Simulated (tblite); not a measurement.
**C4H6FN (SMILES C=N/C(C)=C/F) at IPEA1-xTB**

Aim: the energy change on altering one bond length of C4H6FN at IPEA1-xTB, from 2 runs. 

The results are computed with tblite 0.8.0.

22 further runs of the same task are left out: 22 set aside as unsound or not needed.

**1. The molecule**

C4H6FN: 12 atoms, total charge 0, spin state singlet. SMILES: `C=N/C(C)=C/F`. The shape is that of a GFN2-xTB optimisation. This is one conformer, not always the lowest.

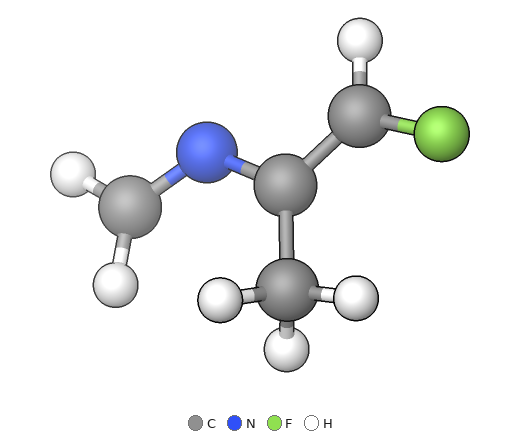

Viewed from a chosen angle; carbon grey, nitrogen blue, fluorine green, hydrogen white.

**2. Energy and forces at IPEA1-xTB**

job.py reads:

```python
"""IPEA1-xTB energy and gradient"""
import json
import numpy as np
from tblite.interface import Calculator

symbols = ["C", "N", "C", "C", "C", "F", "H", "H", "H", "H", "H", "H"]
numbers = np.array([6, 7, 6, 6, 6, 9, 1, 1, 1, 1, 1, 1])
positions = np.array([  # bohr
    [-2.383474, -2.939790, -0.016932],
    [-2.382000, -0.561116, 0.111229],
    [-0.187423, 0.869236, 0.060811],
    [2.400557, -0.273462, -0.178466],
    [-0.574836, 3.356172, 0.240883],
    [1.317328, 5.039238, 0.223573],
    [-4.195249, -3.879230, 0.038588],
    [-0.718285, -4.148705, -0.177181],
    [2.767939, -1.545531, 1.398341],
    [3.819212, 1.208763, -0.182037],
    [2.549524, -1.345069, -1.930752],
    [-2.413294, 4.219494, 0.411960],
])

xtb = Calculator("IPEA1-xTB", numbers, positions, charge=0, uhf=0)
xtb.set("verbosity", 0)
xtb.set("accuracy", 0.1)
xtb.add("spin-polarization", 1.0)
wfn = xtb.singlepoint()

print(f"total energy: {wfn.get('energy'):.8f} Eh")
eps = np.atleast_2d(wfn.get("orbital-energies")) * 27.211386
occ = np.atleast_2d(wfn.get("orbital-occupations"))
filled = occ.sum(axis=0) if eps.shape[0] == 1 else occ[0]
homo = np.nonzero(filled > 0.5)[0].max()
print(f"HOMO {eps[0, homo]:.4f} eV")
if homo + 1 < eps.shape[1]:
    print(f"LUMO {eps[0, homo + 1]:.4f} eV, gap {eps[0, homo + 1] - eps[0, homo]:.4f} eV")
mu = wfn.get("dipole") * 2.541746
print(f"Dipole moment: {np.linalg.norm(mu):.4f} D, components " + " ".join(f"{c:.4f}" for c in mu))
q = wfn.get("charges")
g = wfn.get("gradient")
print("atom     charge      dE/dx        dE/dy        dE/dz   (Eh/bohr)")
for i, s in enumerate(symbols):
    print(f"{s:<2}{i + 1:<3} {q[i]:9.4f} {g[i, 0]:12.7f} {g[i, 1]:12.7f} {g[i, 2]:12.7f}")
print(f"gradient norm {np.linalg.norm(g):.6f} Eh/bohr")
out = {k: np.asarray(wfn.get(k)).tolist() for k in ("energy", "gradient", "charges", "dipole", "orbital-energies", "orbital-occupations")}
out.update(symbols=symbols, positions=(positions * 0.529177210903).tolist())
json.dump(out, open("results.json", "w"))
```

Run with:

```console
$ python job.py
```

What it wrote:

```text
total energy: -22.19363957 Eh
HOMO -11.4610 eV
LUMO -7.1983 eV, gap 4.2627 eV
Dipole moment: 2.6760 D, components 0.3814 -2.6433 -0.1689
atom     charge      dE/dx        dE/dy        dE/dz   (Eh/bohr)
C 1      0.0562    0.0082288    0.0074202   -0.0001047
N 2     -0.2280   -0.0117779   -0.0037025    0.0004327
C 3      0.0600    0.0010151   -0.0142347   -0.0008063
C 4     -0.0521    0.0062476    0.0022811   -0.0002204
C 5      0.0893   -0.0014059   -0.0028107    0.0000619
F 6     -0.1692    0.0048357    0.0071819    0.0000740
H 7      0.0399   -0.0014010    0.0057145    0.0004278
H 8      0.0482    0.0008795   -0.0012832   -0.0000882
H 9      0.0316   -0.0010772    0.0012058   -0.0008010
H 10     0.0316   -0.0025055   -0.0009849    0.0001122
H 11     0.0317   -0.0008702    0.0009881    0.0009238
H 12     0.0610   -0.0021690   -0.0017757   -0.0000117
gradient norm 0.025827 Eh/bohr
```

It took 0.45 s on 1 thread of Intel Xeon at 2.50GHz (Skylake/Cascade Lake), shared host.

**3. The distorted shape at the same level**

script.py reads:

```python
import json
import numpy as np
from tblite.interface import Calculator

symbols = ["C", "N", "C", "C", "C", "F", "H", "H", "H", "H", "H", "H"]
numbers = np.array([6, 7, 6, 6, 6, 9, 1, 1, 1, 1, 1, 1])
positions = np.array([  # bohr
    [-3.216044, -2.335350, 0.063191],
    [-3.214570, 0.043324, 0.191352],
    [-1.019993, 1.473676, 0.140934],
    [1.567987, 0.330978, -0.098343],
    [-1.407406, 3.960613, 0.321006],
    [0.484758, 5.643678, 0.303696],
    [-5.027819, -3.274790, 0.118711],
    [-0.718285, -4.148705, -0.177181],
    [1.935369, -0.941091, 1.478463],
    [2.986642, 1.813204, -0.101915],
    [1.716954, -0.740629, -1.850630],
    [-3.245864, 4.823934, 0.492083],
])

xtb = Calculator("IPEA1-xTB", numbers, positions, charge=0, uhf=0)
xtb.set("accuracy", 0.1)
xtb.add("spin-polarization", 1.0)
res = xtb.singlepoint()

print(f"Total energy: {res.get('energy') * 2625.4996:.8f} kJ/mol")
eps = np.atleast_2d(res.get("orbital-energies")) * 27.211386
occ = np.atleast_2d(res.get("orbital-occupations"))
filled = occ.sum(axis=0) if eps.shape[0] == 1 else occ[0]
homo = np.nonzero(filled > 0.5)[0].max()
print(f"HOMO {eps[0, homo]:.4f} eV")
if homo + 1 < eps.shape[1]:
    print(f"LUMO {eps[0, homo + 1]:.4f} eV, gap {eps[0, homo + 1] - eps[0, homo]:.4f} eV")
mu = res.get("dipole") * 2.541746
print(f"Dipole moment: {np.linalg.norm(mu):.4f} D, components " + " ".join(f"{c:.4f}" for c in mu))
q = res.get("charges")
g = res.get("gradient")
print("atom     charge      dE/dx        dE/dy        dE/dz   (Eh/bohr)")
for i, s in enumerate(symbols):
    print(f"{s:<2}{i + 1:<3} {q[i]:9.4f} {g[i, 0]:12.7f} {g[i, 1]:12.7f} {g[i, 2]:12.7f}")
print(f"gradient norm {np.linalg.norm(g):.6f} Eh/bohr")
out = {k: np.asarray(res.get(k)).tolist() for k in ("energy", "gradient", "charges", "dipole", "orbital-energies", "orbital-occupations")}
out.update(symbols=symbols, positions=(positions * 0.529177210903).tolist())
json.dump(out, open("results.json", "w"))
```

Run with:

```console
$ python script.py
```

What it wrote:

```text
------------------------------------------------------------
  cycle        total energy    energy error   density error
------------------------------------------------------------
      1     -21.89791342390  -2.2198371E+01   3.6055287E-01
      2     -21.88768987317   1.0223551E-02   2.4766156E-01
      3     -21.69957007746   1.8811980E-01   1.9995166E-01
      4     -22.05549480979  -3.5592473E-01   5.4429699E-02
      5     -22.09002710417  -3.4532294E-02   2.0622853E-02
      6     -22.09600138797  -5.9742838E-03   4.5442553E-03
      7     -22.09618437516  -1.8298719E-04   1.6967937E-03
      8     -22.09621585073  -3.1475567E-05   4.8546200E-04
      9     -22.09621482722   1.0235120E-06   3.7054633E-04
     10     -22.09621614322  -1.3160065E-06   1.0632543E-04
     11     -22.09621629794  -1.5471877E-07   1.9440355E-05
     12     -22.09621630237  -4.4317190E-09   3.3415005E-06
     13     -22.09621630250  -1.2695978E-10   6.6489482E-07
------------------------------------------------------------

 total:                                   0.070 sec
Total energy: -58013.60706372 kJ/mol
HOMO -11.5886 eV
LUMO -7.3923 eV, gap 4.1962 eV
Dipole moment: 1.5432 D, components -0.4006 -1.4890 -0.0617
atom     charge      dE/dx        dE/dy        dE/dz   (Eh/bohr)
C 1      0.0697   -0.0480481    0.0203061    0.0037813
N 2     -0.1938   -0.0346304    0.0471988    0.0045249
C 3      0.0626    0.0015857   -0.0209471   -0.0011895
C 4     -0.0504    0.0078790    0.0030550   -0.0002674
C 5      0.0909   -0.0012363   -0.0030818    0.0000245
F 6     -0.1634    0.0052186    0.0074670    0.0000717
H 7      0.0465   -0.0142245    0.0121723    0.0015194
H 8     -0.0071    0.0892299   -0.0635986   -0.0085096
H 9      0.0231   -0.0010212    0.0004527   -0.0001389
H 10     0.0335   -0.0017161   -0.0014786    0.0000240
H 11     0.0233   -0.0008945    0.0003503    0.0001806
H 12     0.0652   -0.0021420   -0.0018959   -0.0000210
gradient norm 0.138703 Eh/bohr
```

It took 0.46 s on 1 thread of Intel Xeon at 2.50GHz (Skylake/Cascade Lake), shared host.

**4. Outcome**

At IPEA1-xTB:

| quantity | value |
| --- | --- |
| first shape: total energy | -22.19364 Eh |
| first shape: dipole moment | 2.68 D |
| first shape: HOMO energy | -11.46 eV |
| first shape: LUMO energy | -7.20 eV |
| first shape: HOMO–LUMO gap | 4.26 eV |
| first shape: largest force on an atom | 0.735 eV/Å |
| distorted shape: total energy | -22.09622 Eh |
| distorted shape: dipole moment | 1.54 D |
| distorted shape: HOMO energy | -11.59 eV |
| distorted shape: LUMO energy | -7.39 eV |
| distorted shape: HOMO–LUMO gap | 4.20 eV |
| distorted shape: largest force on an atom | 5.652 eV/Å |
| energy change with the C1–H8 bond stretched from 1.092 to 1.638 Å | 2.651 eV |

**Reading.** With the C1–H8 bond stretched from 1.092 to 1.638 Å the energy rises by 2.65 eV (256 kJ/mol). The first shape isn't relaxed at this level, so the change isn't measured from a minimum. The largest force (first shape) is 0.74 eV/Å: the shape isn't a stationary point for this species at this level. Mulliken charges (distorted shape) run from -0.19 on N2 to +0.09 on C5.
